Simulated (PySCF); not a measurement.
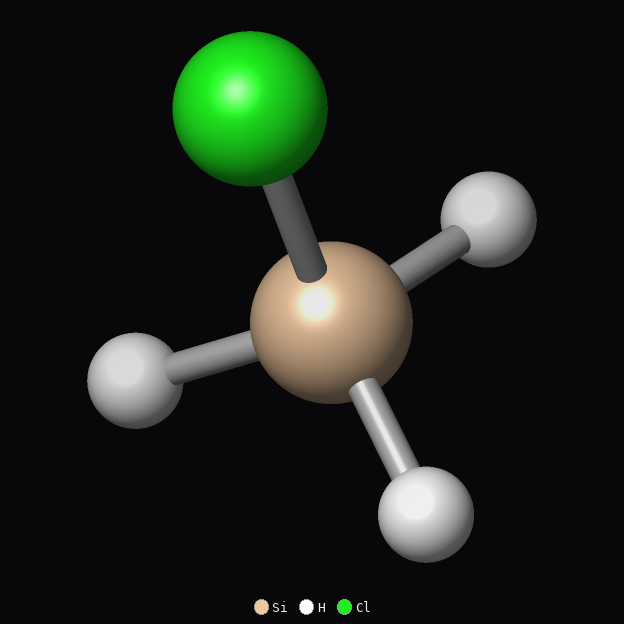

The computed structure is the end point of a PBE0-D4/def2-TZVP optimisation. No frequency run is at hand to confirm it as a minimum. Properties computed with RHF-CCSD(T), frozen core/def2-TZVPP, density fitting (PySCF 2.14.0).

What does the calculation give?

The species is ClH₃Si.
- T1 diagnostic: 0.009

A run of the CCSD(T)/def2-TZVPP calculation behind this (5 atoms in its input) took 36 s of wall time on 4 threads of Arm Neoverse V1. The host was shared with other jobs, which can slow a run.
